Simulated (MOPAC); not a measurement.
# Geometry relaxation, with input and output: C$_{2}$HCl$_{2}$Si (part 2 of 2)

The same run, continued: C$_{2}$HCl$_{2}$Si, multiplicity 2; PM7, unrestricted, dispersion built in (MOPAC 23.2.5). The atoms were displaced at random from an optimised geometry.

Geometry of the input (Å):
```
C  1.3136  0.4828  1.1181
C  0.5330  0.0892  0.3105
Si -0.5048  -0.5923  -1.0171
Cl -1.9291  -1.8420  -0.2343
Cl -1.4098  0.9333  -2.0563
H  2.0200  0.8185  1.8245
```

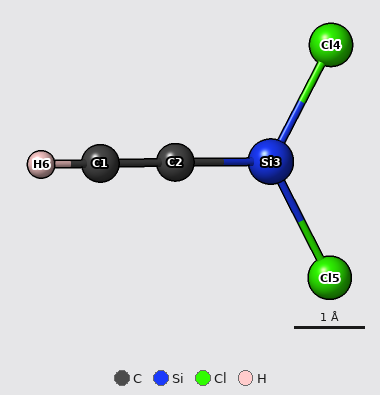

**Figure 1.** The geometry at step 22 of the log (ball-and-stick view, seen at a tilt; atoms are numbered from 1 in the order of the input).

Trajectory as extended XYZ, continued:
```
6
Properties=species:S:1:pos:R:3:forces:R:3 step=6 energy=-0.86401
C     1.3935    0.4534    1.1072    0.6730   0.3427   0.6511
C     0.5802   -0.0008    0.2164   -0.8135  -0.1473  -0.6126
Si   -0.7053   -0.3780   -0.7637   -0.1029   0.0047   0.1065
Cl   -1.8733   -1.9063   -0.3110    0.0696  -0.0044  -0.0999
Cl   -1.3628    0.8742   -2.1434    0.0974  -0.1058   0.0058
H     2.0297    0.8307    1.8208    0.0764  -0.0900  -0.0509
6
Properties=species:S:1:pos:R:3:forces:R:3 step=7 energy=-0.87182
C     1.4105    0.4503    1.1064   -0.2784  -0.1386  -0.3283
C     0.5822    0.0003    0.2134   -0.1302   0.2952   0.2705
Si   -0.7333   -0.3603   -0.7364    0.1438   0.0831  -0.0095
Cl   -1.8675   -1.9152   -0.3210   -0.0264  -0.0740  -0.0454
Cl   -1.3559    0.8691   -2.1552    0.0793  -0.1176   0.0703
H     2.0361    0.8279    1.8192    0.2120  -0.0481   0.0423
6
Properties=species:S:1:pos:R:3:forces:R:3 step=8 energy=-0.87860
C     1.4113    0.4501    1.1009   -0.1312  -0.0361  -0.1187
C     0.5717    0.0091    0.2155   -0.0963   0.2120   0.2007
Si   -0.7282   -0.3617   -0.7372    0.0046  -0.0147  -0.0045
Cl   -1.8694   -1.9135   -0.3241   -0.0109  -0.0769  -0.0426
Cl   -1.3535    0.8645   -2.1488    0.0346  -0.0277  -0.0460
H     2.0400    0.8229    1.8155    0.1992  -0.0566   0.0111
6
Properties=species:S:1:pos:R:3:forces:R:3 step=9 energy=-0.88782
C     1.4224    0.4477    1.0906   -0.1767   0.0113  -0.0297
C     0.5510    0.0311    0.2242    0.1098   0.1496   0.2709
Si   -0.7316   -0.3592   -0.7291   -0.1298  -0.0910  -0.0120
Cl   -1.8712   -1.9176   -0.3321    0.0105  -0.0718  -0.0329
Cl   -1.3461    0.8573   -2.1456   -0.0244   0.0625  -0.1677
H     2.0576    0.8083    1.8070    0.2106  -0.0606  -0.0285
6
Properties=species:S:1:pos:R:3:forces:R:3 step=10 energy=-0.89770
C     1.4404    0.4436    1.0795   -0.2872   0.0372   0.0093
C     0.5274    0.0601    0.2405    0.2351   0.0604   0.2900
Si   -0.7457   -0.3517   -0.7135   -0.1713  -0.0996  -0.0174
Cl   -1.8712   -1.9289   -0.3421    0.0484  -0.0198  -0.0277
Cl   -1.3359    0.8514   -2.1500   -0.0569   0.0779  -0.1971
H     2.0904    0.7850    1.7920    0.2319  -0.0560  -0.0571
6
Properties=species:S:1:pos:R:3:forces:R:3 step=11 energy=-0.90995
C     1.4707    0.4367    1.0640   -0.6603  -0.0129  -0.1244
C     0.4873    0.1098    0.2792    0.5108  -0.0503   0.3654
Si   -0.7787   -0.3358   -0.6829   -0.0716   0.0426  -0.0227
Cl   -1.8669   -1.9518   -0.3592    0.0934   0.0768  -0.0164
Cl   -1.3183    0.8439   -2.1669   -0.0542  -0.0140  -0.0859
H     2.1694    0.7341    1.7523    0.1819  -0.0422  -0.1159
6
Properties=species:S:1:pos:R:3:forces:R:3 step=12 energy=-0.91690
C     1.4636    0.4381    1.0681    0.2921   0.2365   0.5138
C     0.4911    0.1047    0.2848   -0.4763  -0.3130  -0.3820
Si   -0.7801   -0.3336   -0.6832   -0.0361   0.0724  -0.0151
Cl   -1.8643   -1.9519   -0.3580    0.0890   0.0798  -0.0225
Cl   -1.3200    0.8453   -2.1712   -0.0240  -0.0546  -0.0221
H     2.1825    0.7274    1.7383    0.1554  -0.0210  -0.0720
6
Properties=species:S:1:pos:R:3:forces:R:3 step=13 energy=-0.92425
C     1.4657    0.4370    1.0693    0.3181   0.1622   0.4106
C     0.4803    0.1068    0.3002   -0.4540  -0.2354  -0.3496
Si   -0.7915   -0.3218   -0.6734   -0.0114   0.0385  -0.0043
Cl   -1.8576   -1.9553   -0.3632    0.0732   0.0886  -0.0201
Cl   -1.3175    0.8408   -2.1797   -0.0167  -0.0529   0.0073
H     2.2181    0.7083    1.7103    0.0908  -0.0010  -0.0439
6
Properties=species:S:1:pos:R:3:forces:R:3 step=14 energy=-0.92610
C     1.4702    0.4332    1.0727   -0.2176  -0.1369  -0.1977
C     0.4525    0.1102    0.3324    0.3656   0.1307   0.2079
Si   -0.8126   -0.3003   -0.6549    0.0959   0.0687   0.0187
Cl   -1.8411   -1.9544   -0.3761   -0.0585  -0.0623   0.0161
Cl   -1.3141    0.8272   -2.1937   -0.0135   0.0005   0.0114
H     2.2924    0.6712    1.6495   -0.1719  -0.0007  -0.0564
6
Properties=species:S:1:pos:R:3:forces:R:3 step=15 energy=-0.92898
C     1.4635    0.4344    1.0755    0.0193  -0.0041   0.0251
C     0.4714    0.0990    0.3116   -0.0612  -0.0091  -0.0446
Si   -0.7981   -0.3092   -0.6665   -0.0032  -0.0185  -0.0065
Cl   -1.8483   -1.9510   -0.3680   -0.0008   0.0056  -0.0034
Cl   -1.3192    0.8333   -2.1861   -0.0169   0.0030  -0.0186
H     2.2463    0.6967    1.6798    0.0628   0.0231   0.0480
6
Properties=species:S:1:pos:R:3:forces:R:3 step=16 energy=-0.92916
C     1.4638    0.4338    1.0758    0.0388   0.0064   0.0359
C     0.4707    0.1008    0.3119   -0.0424  -0.0112  -0.0274
Si   -0.7979   -0.3103   -0.6676    0.0114   0.0069   0.0065
Cl   -1.8483   -1.9510   -0.3675   -0.0045  -0.0034  -0.0035
Cl   -1.3194    0.8337   -2.1862   -0.0159  -0.0015  -0.0177
H     2.2487    0.6963    1.6815    0.0126   0.0028   0.0063
6
Properties=species:S:1:pos:R:3:forces:R:3 step=17 energy=-0.92921
C     1.4651    0.4325    1.0763   -0.0042  -0.0047  -0.0045
C     0.4688    0.1026    0.3142    0.0283   0.0094   0.0234
Si   -0.7994   -0.3083   -0.6660   -0.0001  -0.0016  -0.0013
Cl   -1.8476   -1.9521   -0.3683    0.0057   0.0158  -0.0059
Cl   -1.3195    0.8331   -2.1881   -0.0109  -0.0112  -0.0009
H     2.2543    0.6937    1.6791   -0.0188  -0.0077  -0.0108
6
Properties=species:S:1:pos:R:3:forces:R:3 step=18 energy=-0.92924
C     1.4649    0.4326    1.0766   -0.0075  -0.0060  -0.0085
C     0.4691    0.1020    0.3142    0.0199   0.0086   0.0162
Si   -0.7990   -0.3085   -0.6662    0.0066   0.0076  -0.0013
Cl   -1.8475   -1.9513   -0.3684   -0.0024   0.0018  -0.0032
Cl   -1.3200    0.8327   -2.1879   -0.0100  -0.0084  -0.0030
H     2.2536    0.6940    1.6791   -0.0067  -0.0036  -0.0002
6
Properties=species:S:1:pos:R:3:forces:R:3 step=19 energy=-0.92926
C     1.4650    0.4323    1.0772   -0.0033  -0.0030  -0.0046
C     0.4697    0.1017    0.3143    0.0033   0.0049   0.0023
Si   -0.7984   -0.3082   -0.6664    0.0061   0.0056  -0.0004
Cl   -1.8474   -1.9507   -0.3686   -0.0029  -0.0005  -0.0020
Cl   -1.3208    0.8322   -2.1881   -0.0084  -0.0059  -0.0037
H     2.2528    0.6941    1.6797    0.0051  -0.0011   0.0084
6
Properties=species:S:1:pos:R:3:forces:R:3 step=20 energy=-0.92929
C     1.4657    0.4315    1.0781    0.0002   0.0017  -0.0007
C     0.4702    0.1020    0.3151   -0.0088   0.0012  -0.0103
Si   -0.7976   -0.3076   -0.6664    0.0061   0.0064   0.0008
Cl   -1.8473   -1.9497   -0.3693   -0.0033  -0.0045   0.0007
Cl   -1.3224    0.8310   -2.1887   -0.0047  -0.0032  -0.0025
H     2.2529    0.6934    1.6809    0.0105  -0.0016   0.0120
6
Properties=species:S:1:pos:R:3:forces:R:3 step=21 energy=-0.92931
C     1.4665    0.4305    1.0790    0.0024   0.0069   0.0038
C     0.4706    0.1029    0.3158   -0.0109  -0.0018  -0.0151
Si   -0.7970   -0.3067   -0.6661    0.0017   0.0025   0.0009
Cl   -1.8471   -1.9489   -0.3700    0.0002  -0.0026   0.0028
Cl   -1.3239    0.8297   -2.1894   -0.0010  -0.0006  -0.0008
H     2.2536    0.6921    1.6825    0.0075  -0.0043   0.0084
6
Properties=species:S:1:pos:R:3:forces:R:3 step=22 energy=-0.92932
C     1.4667    0.4303    1.0794    0.0034   0.0074   0.0062
C     0.4709    0.1033    0.3157   -0.0063  -0.0015  -0.0117
Si   -0.7967   -0.3064   -0.6661   -0.0011  -0.0002   0.0003
Cl   -1.8471   -1.9487   -0.3702    0.0026  -0.0003   0.0033
Cl   -1.3244    0.8293   -2.1896   -0.0002   0.0006  -0.0009
H     2.2538    0.6912    1.6836    0.0015  -0.0059   0.0027
6
Properties=species:S:1:pos:R:3:forces:R:3 step=23 energy=-0.92933
C     1.4667    0.4301    1.0798    0.0032   0.0051   0.0067
C     0.4714    0.1037    0.3152    0.0009   0.0003  -0.0041
Si   -0.7963   -0.3062   -0.6663   -0.0036  -0.0022  -0.0008
Cl   -1.8471   -1.9485   -0.3701    0.0051   0.0020   0.0037
Cl   -1.3250    0.8290   -2.1897    0.0001   0.0015  -0.0016
H     2.2537    0.6900    1.6853   -0.0057  -0.0067  -0.0039
6
Properties=species:S:1:pos:R:3:forces:R:3 step=24 energy=-0.92933
C     1.4665    0.4300    1.0804    0.0014   0.0014   0.0040
C     0.4719    0.1039    0.3145    0.0049   0.0019   0.0022
Si   -0.7960   -0.3062   -0.6666   -0.0040  -0.0022  -0.0017
Cl   -1.8470   -1.9482   -0.3699    0.0062   0.0029   0.0039
Cl   -1.3256    0.8289   -2.1899    0.0003   0.0016  -0.0018
H     2.2532    0.6888    1.6868   -0.0088  -0.0057  -0.0065
6
Properties=species:S:1:pos:R:3:forces:R:3 step=25 energy=-0.92934
C     1.4660    0.4298    1.0811   -0.0014  -0.0035  -0.0022
C     0.4726    0.1040    0.3136    0.0052   0.0031   0.0073
Si   -0.7956   -0.3062   -0.6671   -0.0027  -0.0005  -0.0017
Cl   -1.8467   -1.9480   -0.3694    0.0064   0.0028   0.0036
Cl   -1.3262    0.8289   -2.1901    0.0007   0.0011  -0.0015
H     2.2525    0.6873    1.6884   -0.0082  -0.0030  -0.0055
6
Properties=species:S:1:pos:R:3:forces:R:3 step=26 energy=-0.92935
C     1.4658    0.4296    1.0814   -0.0035  -0.0058  -0.0061
C     0.4727    0.1040    0.3134    0.0025   0.0031   0.0066
Si   -0.7956   -0.3061   -0.6674   -0.0004   0.0018  -0.0010
Cl   -1.8464   -1.9479   -0.3690    0.0053   0.0018   0.0031
Cl   -1.3264    0.8290   -2.1903    0.0009   0.0000  -0.0005
H     2.2523    0.6865    1.6886   -0.0048  -0.0009  -0.0020
6
Properties=species:S:1:pos:R:3:forces:R:3 step=27 energy=-0.92936
C     1.4656    0.4289    1.0817   -0.0058  -0.0074  -0.0097
C     0.4725    0.1042    0.3133   -0.0027   0.0022   0.0025
Si   -0.7959   -0.3057   -0.6677    0.0027   0.0042   0.0002
Cl   -1.8457   -1.9479   -0.3684    0.0034   0.0007   0.0022
Cl   -1.3265    0.8292   -2.1908    0.0010  -0.0014   0.0009
H     2.2520    0.6850    1.6887    0.0014   0.0017   0.0039
6
Properties=species:S:1:pos:R:3:forces:R:3 step=28 energy=-0.92936
C     1.4653    0.4279    1.0821   -0.0066  -0.0071  -0.0105
C     0.4722    0.1047    0.3133   -0.0060   0.0011  -0.0011
Si   -0.7961   -0.3051   -0.6681    0.0043   0.0051   0.0012
Cl   -1.8448   -1.9478   -0.3677    0.0017  -0.0002   0.0014
Cl   -1.3270    0.8292   -2.1915    0.0010  -0.0020   0.0017
H     2.2518    0.6828    1.6894    0.0056   0.0031   0.0073
6
Properties=species:S:1:pos:R:3:forces:R:3 step=29 energy=-0.92936
C     1.4650    0.4250    1.0831   -0.0050  -0.0029  -0.0069
C     0.4714    0.1062    0.3130   -0.0064  -0.0015  -0.0043
Si   -0.7965   -0.3033   -0.6687    0.0041   0.0033   0.0021
Cl   -1.8424   -1.9474   -0.3662   -0.0013  -0.0008  -0.0004
Cl   -1.3282    0.8290   -2.1932    0.0008  -0.0015   0.0018
H     2.2512    0.6771    1.6917    0.0079   0.0034   0.0077
6
Properties=species:S:1:pos:R:3:forces:R:3 step=30 energy=-0.92937
C     1.4652    0.4260    1.0824    0.0025   0.0014   0.0018
C     0.4715    0.1057    0.3131   -0.0006  -0.0012   0.0003
Si   -0.7963   -0.3039   -0.6683   -0.0009  -0.0009  -0.0003
Cl   -1.8433   -1.9476   -0.3669    0.0004   0.0005   0.0002
Cl   -1.3277    0.8289   -2.1924    0.0000   0.0005  -0.0007
H     2.2514    0.6796    1.6912   -0.0014  -0.0002  -0.0014
6
Properties=species:S:1:pos:R:3:forces:R:3 step=31 energy=-0.92937
C     1.4653    0.4267    1.0820    0.0013   0.0006   0.0013
C     0.4715    0.1053    0.3133    0.0012   0.0002   0.0012
Si   -0.7964   -0.3042   -0.6681   -0.0010  -0.0008  -0.0005
Cl   -1.8438   -1.9477   -0.3672    0.0005   0.0003   0.0005
Cl   -1.3272    0.8290   -2.1920   -0.0002   0.0003  -0.0008
H     2.2516    0.6810    1.6904   -0.0018  -0.0007  -0.0017
6
Properties=species:S:1:pos:R:3:forces:R:3 step=32 energy=-0.92937
C     1.4653    0.4265    1.0821   -0.0004  -0.0001  -0.0002
C     0.4714    0.1054    0.3133    0.0005   0.0003   0.0002
Si   -0.7964   -0.3041   -0.6681    0.0001   0.0000   0.0000
Cl   -1.8436   -1.9477   -0.3671   -0.0001   0.0000   0.0002
Cl   -1.3273    0.8291   -2.1922   -0.0001  -0.0001  -0.0002
H     2.2516    0.6806    1.6904   -0.0001   0.0000   0.0000
6
Properties=species:S:1:pos:R:3:forces:R:3 step=33 energy=-0.92937
C     1.4652    0.4263    1.0822   -0.0002   0.0000  -0.0004
C     0.4715    0.1054    0.3132   -0.0004  -0.0001   0.0000
Si   -0.7964   -0.3040   -0.6682    0.0000   0.0001   0.0001
Cl   -1.8435   -1.9476   -0.3670    0.0000   0.0000   0.0001
Cl   -1.3274    0.8291   -2.1923    0.0001  -0.0002  -0.0001
H     2.2514    0.6802    1.6907    0.0005   0.0002   0.0003
6
Properties=species:S:1:pos:R:3:forces:R:3 step=34 energy=-0.92937
C     1.4653    0.4264    1.0821   -0.0001  -0.0003   0.0002
C     0.4714    0.1054    0.3133    0.0000   0.0004  -0.0003
Si   -0.7964   -0.3041   -0.6682    0.0000   0.0001  -0.0001
Cl   -1.8435   -1.9477   -0.3670    0.0000   0.0000   0.0003
Cl   -1.3274    0.8291   -2.1922    0.0000  -0.0002  -0.0001
H     2.2515    0.6804    1.6905    0.0000   0.0000   0.0001
6
Properties=species:S:1:pos:R:3:forces:R:3 step=35 energy=-0.92937
C     1.4653    0.4263    1.0822    0.0001   0.0001   0.0002
C     0.4714    0.1055    0.3133    0.0001   0.0001  -0.0002
Si   -0.7964   -0.3040   -0.6682    0.0000   0.0000  -0.0001
Cl   -1.8435   -1.9477   -0.3670   -0.0001   0.0000   0.0002
Cl   -1.3274    0.8291   -2.1923    0.0000  -0.0002  -0.0001
H     2.2515    0.6802    1.6906   -0.0001   0.0000  -0.0001
6
Properties=species:S:1:pos:R:3:forces:R:3 step=36 energy=-0.92937
C     1.4652    0.4263    1.0822   -0.0001  -0.0001   0.0000
C     0.4714    0.1055    0.3132   -0.0001   0.0002   0.0000
Si   -0.7964   -0.3040   -0.6682    0.0000   0.0000   0.0000
Cl   -1.8435   -1.9476   -0.3670    0.0000   0.0000   0.0002
Cl   -1.3274    0.8291   -2.1923    0.0000  -0.0002  -0.0002
H     2.2515    0.6802    1.6907    0.0001   0.0000   0.0001
6
Properties=species:S:1:pos:R:3:forces:R:3 step=37 energy=-0.92937
C     1.4652    0.4262    1.0823   -0.0003  -0.0001  -0.0003
C     0.4715    0.1055    0.3132    0.0000   0.0001   0.0001
Si   -0.7964   -0.3040   -0.6683   -0.0001  -0.0001   0.0001
Cl   -1.8434   -1.9476   -0.3669    0.0000   0.0001   0.0001
Cl   -1.3275    0.8290   -2.1923    0.0001  -0.0002  -0.0002
H     2.2514    0.6800    1.6908    0.0003   0.0001   0.0002
6
Properties=species:S:1:pos:R:3:forces:R:3 step=38 energy=-0.92937
C     1.4652    0.4262    1.0822   -0.0001  -0.0001   0.0000
C     0.4714    0.1055    0.3132    0.0000   0.0002  -0.0001
Si   -0.7964   -0.3040   -0.6682    0.0000   0.0000   0.0000
Cl   -1.8434   -1.9476   -0.3669    0.0000   0.0000   0.0002
Cl   -1.3275    0.8290   -2.1923    0.0000  -0.0002  -0.0001
H     2.2514    0.6801    1.6907    0.0000   0.0000   0.0001
```

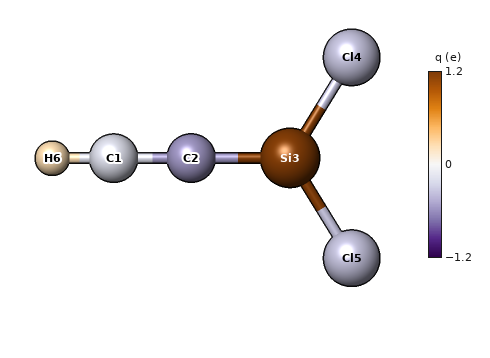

**Figure 2.** Mulliken charges, as the colour of each atom (ball-and-stick view, seen on its broad side; atoms are numbered from 1 in the order of the input). By element: C −0.55 to −0.17, Si +1.17, Cl −0.34 and H +0.24 e.

Summary:

| quantity | value |
| --- | --- |
| outcome | converged |
| total energy | −32.899751 hartree |
| dispersion energy | −0.000810 hartree |
| heat of formation | −21.43 kcal/mol |
| basis functions | 36 |
| largest force | 0.000 eV/Å |
| ⟨S²⟩ | 0.795 |
| dipole moment | 2.34 D |
| hardware | 1 thread of AMD EPYC (Zen 4), 64 GiB of memory available, shared host |
| peak memory | 0.071 GiB |

MOPAC's energies along a path are heats of formation.

Time and hardware: the MOPAC run behind this (6 atoms in its input) took 0.24 s (wall time) on one thread of AMD EPYC 9R14 (Zen 4). Launch command: `mopac job.mop`. The machine was shared with other jobs.
